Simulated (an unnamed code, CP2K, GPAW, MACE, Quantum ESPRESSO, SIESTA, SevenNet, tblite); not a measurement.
# Random rock-salt alloy of CaS and PbS (64 atoms): other programs against plane waves

One geometry of random rock-salt alloy of CaS and PbS (64 atoms) is solved by several programs and methods. How far do their forces lie from a plane-wave PBE run?

Results are calculated, not measured.

## Step 1: The structure

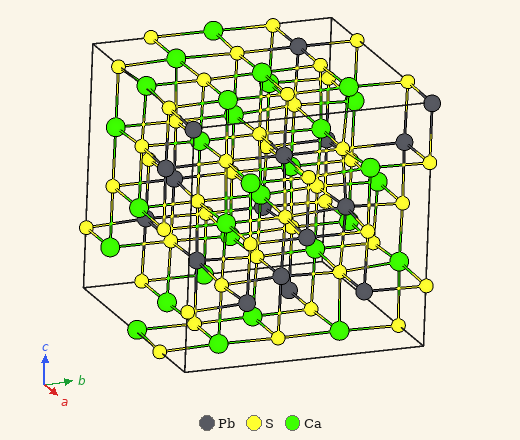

The cell (lead dark grey, sulfur yellow, calcium green). Some periodic images of atoms are drawn too.

The cell holds 64 atoms (12 Pb, 32 S and 20 Ca), with edges of 11.56, 11.56 and 11.56 Å. Recipe: rock-salt CaS, 2 x 2 x 2 conventional cells, 12 of 32 Ca sites given to Pb at random (x = 0.375), lattice by Vegard's rule (a = 5.782 Å); not relaxed, displaced by a Gaussian of 0.02 Å. Then every atom was moved at random, 0.05 Å r.m.s. a Cartesian component. The density is 4.63 g/cm³.

## Step 2: The reference input

Quantum ESPRESSO 7.5: Kohn-Sham DFT, PBE, SSSP efficiency 1.3.0 pseudopotentials, plane waves. Its input, pw.in:

```
&control
  calculation = 'scf'
  pseudo_dir = './pseudo'
  outdir = './tmp'
  disk_io = 'none'
  tprnfor = .true.
  tstress = .true.
/
&system
  ibrav = 0
  nat = 64
  ntyp = 3
  ecutwfc = 45
  ecutrho = 360
  nosym = .true.
  occupations = 'smearing'
  smearing = 'fd'
  degauss = 0.003675
/
&electrons
  conv_thr = 3.2e-07
  electron_maxstep = 100
  mixing_beta = 0.2
  mixing_mode = 'local-TF'
  diagonalization = 'david'
/
ATOMIC_SPECIES
Pb 207.200 Pb.upf
S 32.060 S.upf
Ca 40.078 Ca.upf
CELL_PARAMETERS angstrom
11.56460 0.00000 0.00000
0.00000 11.56460 0.00000
0.00000 0.00000 11.56460
ATOMIC_POSITIONS crystal
Pb 0.99598 0.99910 0.99366
S 0.25642 0.99880 0.99511
Pb 0.99717 0.25211 0.25556
S 0.24990 0.25005 0.25150
[... 58 atom lines left out ...]
Pb 0.75428 0.75950 0.51210
S 0.50219 0.74551 0.50940
K_POINTS gamma
```

```console
$ OMP_NUM_THREADS=1 mpirun -np 4 pw.x -in pw.in > output.txt
```

The job ended after 5.8 min (4 MPI ranks of Arm Neoverse V2, shared host; peak memory 3.5 GiB; 23 min of CPU time).

It converged with an r.m.s. force component of 0.42 eV/Å and a pressure of 2.8 GPa.

Its highest filled and lowest empty levels lie 1.84 eV apart on its k-points.

## Step 3: The other programs

- CP2K 2026.2: Gaussian basis with GTH pseudopotentials and a plane-wave density; labels give functional, basis (MOLOPT sets; SR short-range, UZH the newer set with its own potentials), grid cutoff/relative cutoff and solver (OT: orbital transformation; TRS4, TC2, SIGN: linear-scaling purification with its sparsity filter), or its built-in tight binding.
- GPAW 26.7.0: PAW with atomic orbitals (LCAO), plane waves or a real-space grid of spacing h.
- MACE: machine-learned potential, published weights.
- SIESTA 5.4.2: numerical atomic orbitals, whose automatically made sets are far from complete, with PseudoDojo norm-conserving potentials that we converted to its format (checked against plane waves on the same files for H, C, O, Si, Ge and Ca alone); labels give functional, basis size, energy shift and mesh cutoff.
- SevenNet: machine-learned potential, published weights.
- tblite 0.8.0: extended tight binding, driven from Python.

All use the same cell and atoms, and the electronic-structure runs the same k-mesh.

## Step 4: Side by side

Differences are against the reference: forces as r.m.s. over components, share as that over the reference's r.m.s. force, slope as the fitted ratio of a run's forces to the reference's.

| run | Δ force, r.m.s. (meV/Å) | share (%) | slope | Δ pressure (GPa) | Δ gap (eV) | cores | CPU time | memory (GiB) |
| --- | --- | --- | --- | --- | --- | --- | --- | --- |
| reference | - | - | - | - | - | 4 | 23 min | 3.5 |
| CP2K BLYP, DZVP-MOLOPT-SR, 600/50 Ry, diagonalisation | 38.7 | 9.15 | 0.982 | 2.24 | 0.117 | 2 | - | - |
| CP2K PBE, DZVP-UZH, 600/50 Ry, diagonalisation | 29.8 | 7.04 | 1.062 | 0.917 | -0.0314 | 4 | - | - |
| CP2K PBE, SZV-MOLOPT-SR, 600/50 Ry, diagonalisation (coarse) | 516 | 122 | 0.328 | 1.85 | -1.31 | 1 | - | - |
| GPAW PBE, LCAO dzp, h 0.2 Å | 35.7 | 8.45 | 1.054 | - | 0.0104 | 1 | - | - |
| GPAW PBE, LCAO sz(dzp), h 0.2 Å (coarse) | 141 | 33.4 | 1.303 | - | 0.253 | 1 | - | - |
| GPAW PBE, plane waves 450 eV | 18.1 | 4.29 | 0.970 | -0.340 | -0.0507 | 2 | - | - |
| GPAW revPBE, LCAO dzp, h 0.2 Å | 42.0 | 9.95 | 1.070 | - | 0.0586 | 1 | - | - |
| MACE MP-0b2 small potential | 82.9 | 19.6 | 0.898 | -0.329 | - | 1 | - | - |
| MACE MPA-0 medium potential | 71.6 | 17.0 | 1.025 | -0.129 | - | 1 | - | - |
| SIESTA PBE, DZP, shift 0.01 Ry, mesh 300 Ry | 173 | 40.9 | 1.046 | 3.09 | -0.115 | 1 | - | - |
| SIESTA PBE, SZP, shift 0.01 Ry, mesh 300 Ry (coarse) | 178 | 42.1 | 1.056 | 3.55 | -0.0552 | 1 | - | - |
| SIESTA PBE, TZP, shift 0.01 Ry, mesh 300 Ry | 169 | 39.9 | 1.032 | 2.70 | -0.120 | 2 | - | - |
| SevenNet l3i5 potential | 71.6 | 16.9 | 1.006 | 0.205 | - | 1 | - | - |
| tblite GFN1-xTB | 277 | 65.5 | 0.543 | -10.2 | - | 1 | - | - |
| tblite IPEA1-xTB | 185 | 43.9 | 0.764 | -9.86 | - | 1 | - | - |

Rows marked coarse were listed beforehand as settings not expected to be converged; some can still land near the reference.

Runs without a result: CP2K GFN1-xTB, diagonalisation (not converged).

At other geometries of this session 1 more runs gave no result.

CPU time is summed over cores on shared hosts, so it is rough.

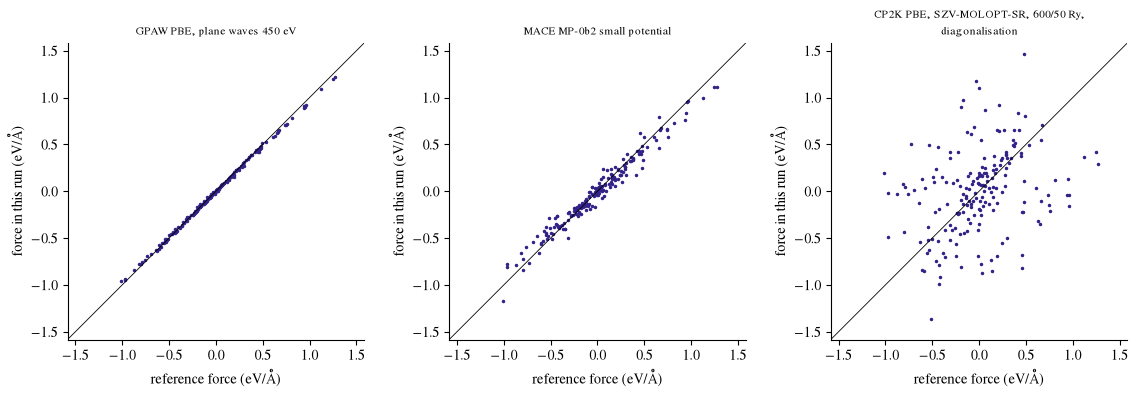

Force components against those of the reference; the line marks equality.

## Step 5: Findings

Forces lie from 4.3 % (GPAW PBE, plane waves 450 eV) to 122 % (CP2K PBE, SZV-MOLOPT-SR, 600/50 Ry, diagonalisation, coarse) of the reference's r.m.s. force of 0.42 eV/Å away from it. Other PBE runs on plane waves or a grid: GPAW PBE, plane waves 450 eV 4.3 % of the r.m.s. force; the reference has errors of its own, so differences under a few per cent don't tell which side is nearer the exact PBE result. The PBE runs in local orbitals, coarse settings apart, differ by 7.0 % (CP2K PBE, DZVP-UZH, 600/50 Ry, diagonalisation) to 41 % (SIESTA PBE, DZP, shift 0.01 Ry, mesh 300 Ry); basis, grid and potentials can all enter. Tight binding differs by 44 % (tblite IPEA1-xTB) to 65 % (tblite GFN1-xTB); it is another model, with fitted parameters of its own, and the xTB methods hold dispersion.

Machine-learned potentials differ by 17 % (SevenNet l3i5 potential) to 20 % (MACE MP-0b2 small potential); they were trained on other programs' data. Rows with another functional or a dispersion term differ by 9.2 % (CP2K BLYP, DZVP-MOLOPT-SR, 600/50 Ry, diagonalisation) to 9.9 % (GPAW revPBE, LCAO dzp, h 0.2 Å), which mixes the change of model with differences of basis and potentials. IPEA1-xTB was fitted to ionisation energies and electron affinities, not to forces or charges. Runs with settings chosen to be coarse differ by 33 % (GPAW PBE, LCAO sz(dzp), h 0.2 Å) to 122 % (CP2K PBE, SZV-MOLOPT-SR, 600/50 Ry, diagonalisation), their programs' other errors included. GPAW PBE, LCAO sz(dzp), h 0.2 Å stiffens the forces by a factor of 1.30 while following their directions (correlation 0.994); the slopes of the 4 GPAW runs lie between 0.97 and 1.30. Pressures at PBE, coarse settings apart, lie -0.34 to +3.09 GPa from the reference's. Gaps at PBE, coarse settings apart, lie -0.12 to +0.01 eV from the reference's, on k-points that hold the band edges only if these fold onto them.

Caveats: Periodic xTB results under one method name differ between programs and library versions. The potentials hold different valence shells: 560 electrons in the reference, 440 in CP2K with SZV-MOLOPT-SR; this bears on differences. The reference's pressure holds the uncorrected Pulay stress of its 45 Ry basis, so small pressure differences may be the reference's own error. Machine-learned potentials mimic data converged in k, so the reference's own k-point error enters their differences. The host structure and its lattice constant were typed by rule, without a check against the phase diagram. The electronic-structure runs sample only Γ, in a cell whose shortest periodic width is 12 Å. Spin–orbit coupling is left out, which matters for the levels of the heavy elements. The reference's pressure of 2.8 GPa reflects the volume that the recipe set, positions that aren't this level's minimum and the coarse k-sampling. Where levels are smeared, the DFT runs use Fermi–Dirac occupations at 580 K (0.05 eV), and energies are free energies. The atoms were displaced at random, and shares hang on the size of the forces that this gives. The reference's cutoffs and mesh weren't converged further here.

[Logs are printed without paths, hosts, clocks, repeated set-up lines and the standing remarks that a program may print on its own settings, such as how far it seeks lower states.]

[Hosts, paths, dates, database ids (printed as entryN), source tags and the programs' standing remarks are cut or masked in the printed files.]

[Cells were taken only where this reference lay near another plane-wave run.]
